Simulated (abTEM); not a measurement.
# High-resolution microscope picture of RhB along [001]

RhB, hexagonal, space group P6₃/mmc (No. 194), with a = 3.391 Å and c = 4.138 Å. Simulated picture (abTEM, multislice) for a parallel beam of 300 keV electrons through 21 Å of crystal, with a spherical aberration of 2.0 µm and a 35 mrad aperture. Underfocus counts as positive. On the right, the intensity at the marked columns in five pictures at separate settings of the focus.

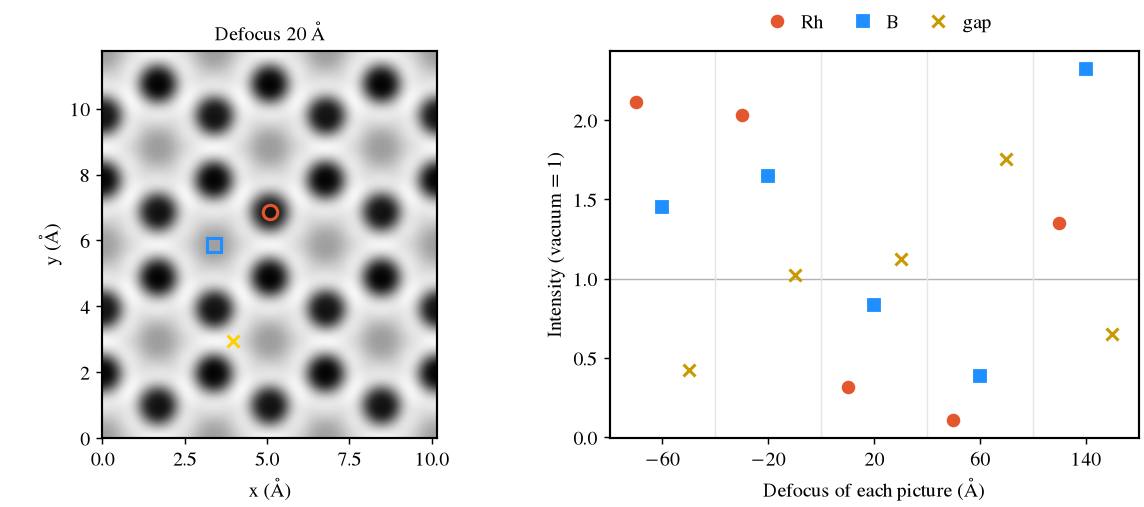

The Rh column is dark at a defocus of 60 Å (0.11 of the vacuum level) and bright at −60 Å (2.12). Whether atoms look dark or bright is a matter of focus, which is why such pictures are read beside a simulation. In the picture shown, the darkest of these places is the Rh column (0.32) and the brightest the gap (1.12). The run says nothing on whether this crystal structure is the stable one.

Run time: 9 s on 1 thread of Arm Neoverse N1, shared host (abTEM, HRTEM image, BRh).
